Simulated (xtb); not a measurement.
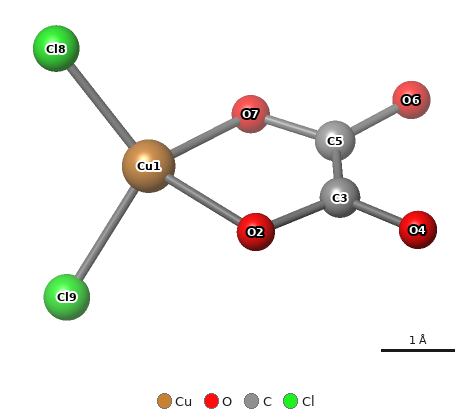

The structure as given in the input (ball-and-stick view, seen at a tilt; atoms are numbered from 1 in the order of the input). Sticks mark near contacts.

# Run report: C₂Cl₂CuO₄ (charge −2), geometry relaxation (part 1 of 5)

System: C₂Cl₂CuO₄, charge −2, multiplicity 2.
Method: GFN2-xTB (xtb 6.7.1).

**What the program printed**
```
* xtb version 6.7.1
   ID    Z sym.   atoms
    1   29 Cu     1
    2    8 O      2, 4, 6, 7
    3    6 C      3, 5
    4   17 Cl     8, 9

           -------------------------------------------------
          |                Calculation Setup                |
           -------------------------------------------------

          program call               : xtb struc.xyz --chrg -2 -u 1 --gfn 2 -o tight -I xtb.inp -P 1
          coordinate file            : struc.xyz
          omp threads                :                     1

           -------------------------------------------------
          |                 G F N 2 - x T B                 |
           -------------------------------------------------

      * Hamiltonian:
        H0-scaling (s, p, d)           1.850000    2.230000    2.230000
        zeta-weighting                 0.500000
      * Dispersion:
        s8                             2.700000
        a1                             0.520000
        a2                             5.000000
        s9                             5.000000
      * Repulsion:
        kExp                           1.500000    1.000000
        rExp                           1.000000
      * Coulomb:
        alpha                          2.000000
        third order                    shell-resolved
        anisotropic                    true
        a3                             3.000000
        a5                             4.000000
        cn-shift                       1.200000
        cn-exp                         4.000000
        max-rad                        5.000000

          ...................................................
          :                      SETUP                      :
          :.................................................:
          :  # basis functions                  54          :
          :  # atomic orbitals                  51          :
          :  # shells                           21          :
          :  # electrons                        59          :
          :  max. iterations                   250          :
          :  Hamiltonian                  GFN2-xTB          :
          :  restarted?                      false          :
          :  GBSA solvation                  false          :
          :  PC potential                    false          :
          :  electronic temp.          300.0000000     K    :
          :  accuracy                    1.0000000          :
          :  -> integral cutoff          0.2500000E+02      :
          :  -> integral neglect         0.1000000E-07      :
          :  -> SCF convergence          0.1000000E-05 Eh   :
          :  -> wf. convergence          0.1000000E-03 e    :
          :  Broyden damping             0.4000000          :
          :  net charge                         -2          :
          :  unpaired electrons                  1          :
          ...................................................

 iter      E             dE          RMSdq      gap      omega  full diag
   1    -33.9224128 -0.339224E+02  0.792E+00    1.63       0.0  T
   2    -34.0222624 -0.998496E-01  0.400E+00    1.23       1.0  T
   3    -34.0654531 -0.431907E-01  0.316E+00    1.04       1.0  T
   4    -34.0960107 -0.305576E-01  0.135E+00    1.27       1.0  T
   5    -34.0999202 -0.390953E-02  0.795E-01    1.07       1.0  T
   6    -34.1007019 -0.781662E-03  0.468E-01    1.21       1.0  T
   7    -34.1011205 -0.418572E-03  0.330E-01    1.15       1.0  T
   8    -34.1014160 -0.295504E-03  0.116E-01    1.16       1.0  T
   9    -34.1014626 -0.466149E-04  0.586E-02    1.17       1.0  T
  10    -34.1014670 -0.438943E-05  0.338E-02    1.16       1.0  T
  11    -34.1014683 -0.132270E-05  0.118E-02    1.16       2.8  T
  12    -34.1014684 -0.874599E-07  0.895E-03    1.16       3.7  T
  13    -34.1014684 -0.480717E-07  0.506E-03    1.16       6.6  T
  14    -34.1014685 -0.529299E-07  0.317E-03    1.16      10.5  T
  15    -34.1014685 -0.402360E-07  0.165E-03    1.16      20.2  T
  16    -34.1014685 -0.703266E-08  0.124E-03    1.16      26.9  T
  17    -34.1014685 -0.304361E-08  0.737E-04    1.16      45.2  T
  18    -34.1014685 -0.243300E-08  0.394E-04    1.16      84.6  T

   *** convergence criteria satisfied after 18 iterations ***

         #    Occupation            Energy/Eh            Energy/eV
      -------------------------------------------------------------
         1        2.0000           -0.7937009             -21.5977
       ...           ...                  ...                  ...
        24        2.0000           -0.1540997              -4.1933
        25        2.0000           -0.1476396              -4.0175
        26        2.0000           -0.1437613              -3.9119
        27        2.0000           -0.1359182              -3.6985
        28        2.0000           -0.1326680              -3.6101
        29        2.0000           -0.1285246              -3.4973
        30        1.0000           -0.1081802              -2.9437 (HOMO)
        31                         -0.0654512              -1.7810 (LUMO)
        32                          0.1009775               2.7477
        33                          0.2668916               7.2625
        34                          0.2982889               8.1169
        35                          0.3177470               8.6463
       ...                                ...                  ...
        51                          0.9315590              25.3490
      -------------------------------------------------------------
                  HL-Gap            0.0427290 Eh            1.1627 eV
             Fermi-level           -0.1025809 Eh           -2.7914 eV

 SCC (total)                   0 d,  0 h,  0 min,  0.015 sec
 SCC setup                      ...        0 min,  0.000 sec (  0.584%)
 Dispersion                     ...        0 min,  0.000 sec (  0.278%)
 classical contributions        ...        0 min,  0.000 sec (  0.090%)
 integral evaluation            ...        0 min,  0.002 sec ( 13.314%)
 iterations                     ...        0 min,  0.009 sec ( 59.576%)
 molecular gradient             ...        0 min,  0.004 sec ( 24.873%)
 printout                       ...        0 min,  0.000 sec (  1.222%)

         :::::::::::::::::::::::::::::::::::::::::::::::::::::
         ::                     SUMMARY                     ::
         :::::::::::::::::::::::::::::::::::::::::::::::::::::
         :: total energy             -33.997420723329 Eh    ::
         :: gradient norm              0.389681428351 Eh/a0 ::
         :: HOMO-LUMO gap              1.162715055348 eV    ::
         ::.................................................::
         :: SCC energy               -34.101449310404 Eh    ::
         :: -> isotropic ES            0.477498698149 Eh    ::
         :: -> anisotropic ES         -0.034602085390 Eh    ::
         :: -> anisotropic XC         -0.039718333263 Eh    ::
         :: -> dispersion             -0.010692487841 Eh    ::
         :: repulsion energy           0.104028587075 Eh    ::
         :: add. restraining           0.000000000000 Eh    ::
         :: total charge              -1.999999999996 e     ::
         :::::::::::::::::::::::::::::::::::::::::::::::::::::

      -----------------------------------------------------------
     |                   =====================                   |
     |                        A N C O P T                        |
     |                   =====================                   |
     |               Approximate Normal Coordinate               |
     |                Rational Function Optimizer                |
      -----------------------------------------------------------
      -----------------------------------------------------------
     |                   =====================                   |
     |                        A N C O P T                        |
     |                   =====================                   |
     |               Approximate Normal Coordinate               |
     |                Rational Function Optimizer                |
      -----------------------------------------------------------

          ...................................................
          :                      SETUP                      :
          :.................................................:
          :   optimization level             tight          :
          :   max. optcycles                   200          :
          :   ANC micro-cycles                  20          :
          :   degrees of freedom                21          :
          :.................................................:
          :   RF solver                   davidson          :
          :   write xtbopt.log                true          :
          :   linear?                        false          :
          :   energy convergence         0.1000000E-05 Eh   :
          :   grad. convergence          0.8000000E-03 Eh/α :
          :   maxmium RF displ.          1.0000000          :
          :   Hlow (freq-cutoff)         0.1000000E-01      :
          :   Hmax (freq-cutoff)         5.0000000          :
          :   S6 in model hess.         20.0000000          :
          ...................................................

generating ANC from exact Hessian ...
Using Lindh-Hessian (1995)
 Shifting diagonal of input Hessian by    8.0081897708223770E-003
 Lowest  eigenvalues of input Hessian
    0.000000    0.000000    0.000000    0.000000    0.000000    0.000000
    0.010000    0.010293    0.011270    0.012300    0.021711    0.044382
    0.063198    0.072892    0.122930    0.167937    0.193973    0.198341
 Highest eigenvalues
    0.530232    0.646045    1.229487    1.566795    2.110442    2.276245

........................................................................
.............................. CYCLE    1 ..............................
........................................................................

 iter      E             dE          RMSdq      gap      omega  full diag
   1    -34.1014685 -0.341015E+02  0.183E-04    1.16       0.0  T
   2    -34.1014685 -0.189928E-10  0.139E-04    1.16     240.2  T
   3    -34.1014685 -0.283507E-11  0.115E-04    1.16     289.0  T
     SCC iter.                  ...        0 min,  0.002 sec
     gradient                   ...        0 min,  0.004 sec
 * total energy  :   -33.9974207 Eh     change       -0.6354028E-09 Eh
   gradient norm :     0.3896831 Eh/α   predicted     0.0000000E+00 (-100.00%)
   displ. norm   :     0.2214797 α      lambda       -0.7133066E-01
   maximum displ.:     0.1629103 α      in ANC's #21, #15, #5, ...

........................................................................
.............................. CYCLE    2 ..............................
........................................................................

 iter      E             dE          RMSdq      gap      omega  full diag
   1    -34.1559327 -0.341559E+02  0.538E-01    2.12       0.0  T
   2    -34.1570183 -0.108561E-02  0.311E-01    1.89       1.0  T
   3    -34.1572497 -0.231454E-03  0.210E-01    1.94       1.0  T
   4    -34.1572701 -0.203733E-04  0.823E-02    1.92       1.0  T
   5    -34.1572762 -0.605641E-05  0.574E-02    1.92       1.0  T
   6    -34.1572797 -0.352273E-05  0.345E-02    1.93       1.0  T
   7    -34.1572803 -0.577072E-06  0.113E-02    1.92       3.0  T
   8    -34.1572805 -0.233490E-06  0.571E-03    1.92       5.8  T
   9    -34.1572805 -0.197935E-07  0.268E-03    1.92      12.4  T
  10    -34.1572805 -0.764167E-08  0.144E-03    1.92      23.2  T
  11    -34.1572805 -0.213274E-08  0.824E-04    1.92      40.5  T
  12    -34.1572805 -0.704112E-09  0.397E-04    1.92      84.1  T
     SCC iter.                  ...        0 min,  0.006 sec
     gradient                   ...        0 min,  0.004 sec
 * total energy  :   -34.0513107 Eh     change       -0.5389002E-01 Eh
   gradient norm :     0.1936930 Eh/α   predicted    -0.3741485E-01 ( -30.57%)
   displ. norm   :     0.2392611 α      lambda       -0.3652313E-01
   maximum displ.:     0.1591670 α      in ANC's #21, #15, #14, ...

........................................................................
.............................. CYCLE    3 ..............................
........................................................................

 iter      E             dE          RMSdq      gap      omega  full diag
   1    -34.1578976 -0.341579E+02  0.163E+00    2.96       0.0  T
   2    -34.1701948 -0.122972E-01  0.199E+00    1.19       1.0  T
   3    -34.1961624 -0.259676E-01  0.100E+00    1.99       1.0  T
   4    -34.2001769 -0.401448E-02  0.619E-01    2.31       1.0  T
   5    -34.2024971 -0.232027E-02  0.276E-01    2.62       1.0  T
   6    -34.2028816 -0.384505E-03  0.935E-02    2.75       1.0  T
   7    -34.2028808  0.812678E-06  0.655E-02    2.76       1.0  T
   8    -34.2029027 -0.219098E-04  0.289E-02    2.73       1.2  T
   9    -34.2029032 -0.420980E-06  0.179E-02    2.73       1.9  T
  10    -34.2029032 -0.523787E-07  0.140E-02    2.74       2.4  T
  11    -34.2029050 -0.176360E-05  0.613E-03    2.74       5.4  T
  12    -34.2029050  0.220943E-07  0.601E-03    2.74       5.5  T
  13    -34.2029052 -0.210825E-06  0.250E-03    2.74      13.3  T
  14    -34.2029052  0.820428E-08  0.222E-03    2.74      15.0  T
  15    -34.2029052 -0.280029E-07  0.107E-03    2.74      31.3  T
  16    -34.2029052 -0.368450E-08  0.518E-04    2.74      64.3  T
  17    -34.2029052  0.270706E-08  0.600E-04    2.74      55.6  T
     SCC iter.                  ...        0 min,  0.009 sec
     gradient                   ...        0 min,  0.004 sec
 * total energy  :   -34.0685933 Eh     change       -0.1728254E-01 Eh
   gradient norm :     0.0657591 Eh/α   predicted    -0.1930696E-01 (  11.71%)
   displ. norm   :     0.1814381 α      lambda       -0.5436822E-02
   maximum displ.:     0.1357307 α      in ANC's #5, #3, #17, ...

........................................................................
.............................. CYCLE    4 ..............................
........................................................................

 iter      E             dE          RMSdq      gap      omega  full diag
   1    -34.1915033 -0.341915E+02  0.299E-01    2.63       0.0  T
   2    -34.1882790  0.322429E-02  0.565E-01    2.76       1.0  T
   3    -34.1919121 -0.363314E-02  0.176E-01    2.67       1.0  T
   4    -34.1919248 -0.126446E-04  0.894E-02    2.68       1.0  T
   5    -34.1919190  0.579503E-05  0.366E-02    2.69       1.0  T
   6    -34.1919333 -0.143284E-04  0.168E-02    2.68       2.0  T
   7    -34.1919289  0.444543E-05  0.235E-02    2.67       1.4  T
   8    -34.1919312 -0.232206E-05  0.167E-02    2.67       2.0  T
   9    -34.1919342 -0.298231E-05  0.707E-03    2.68       4.7  T
  10    -34.1919344 -0.183333E-06  0.521E-03    2.68       6.4  T
  11    -34.1919345 -0.153632E-06  0.229E-03    2.68      14.5  T
  12    -34.1919345  0.587081E-07  0.276E-03    2.68      12.1  T
  13    -34.1919345 -0.462240E-07  0.142E-03    2.68      23.5  T
  14    -34.1919345 -0.244508E-07  0.439E-04    2.68      76.0  T
  15    -34.1919345 -0.110730E-08  0.286E-04    2.68     116.5  T
     SCC iter.                  ...        0 min,  0.008 sec
     gradient                   ...        0 min,  0.004 sec
 * total energy  :   -34.0715349 Eh     change       -0.2941654E-02 Eh
   gradient norm :     0.0208062 Eh/α   predicted    -0.2807899E-02 (  -4.55%)
   displ. norm   :     0.0717350 α      lambda       -0.7187334E-03
   maximum displ.:     0.0407467 α      in ANC's #4, #1, #7, ...

........................................................................
.............................. CYCLE    5 ..............................
........................................................................
```

The xtb run behind this (9 atoms in its input) took 0.35 s on one thread of Intel Xeon at 2.7 GHz. The command was `xtb struc.xyz --chrg -2 -u 1 --gfn 2 -o tight -I xtb.inp -P 1 > out.txt`. The host was shared with other jobs, which can slow a run.
